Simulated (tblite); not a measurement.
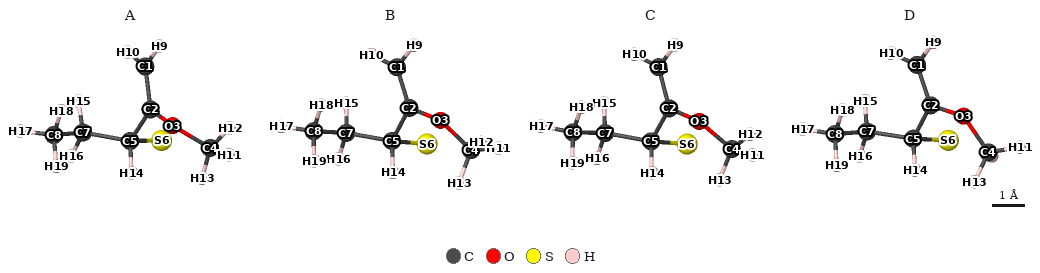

4 geometries from one relaxation of C6H11OS (charge −1), in shuffled order. Style: ball-and-stick. Shown at a tilt.

The calculation used GFN2-xTB geometry optimisation, gas phase (tblite). 

Question: Put them in the order of the run, from the start to the converged end.

Answer: A, C, B, D. They are steps 0, 68, 88, 119, at +0.268 eV, +0.074 eV, +0.052 eV relative to the last. Over 119 geometry steps the energy falls by 0.268 eV. The atom that moves furthest after the best rigid fit is H12 (1.17 Å). Largest moves by element: H 1.17 Å, O 0.50 Å, C 0.31 Å, S 0.29 Å. Some distances before and after: O3–C4 1.433 → 1.409 Å, C5–S6 1.858 → 1.834 Å, C2–C5 1.514 → 1.493 Å, C1–C2 1.354 → 1.335 Å. Among the angles between lasting bonds that change: C2–O3–C4 110.1° → 118.1°, C5–C7–H16 110.9° → 107.1°, H12–C4–H13 112.5° → 109.3°. Among other motions, groups turn about C2–O3 by about 45°, C2–C5 by about 20°. Cost: 0.84 s on 1 thread of Intel(R) Xeon(R) Platinum 8488C (shared host).
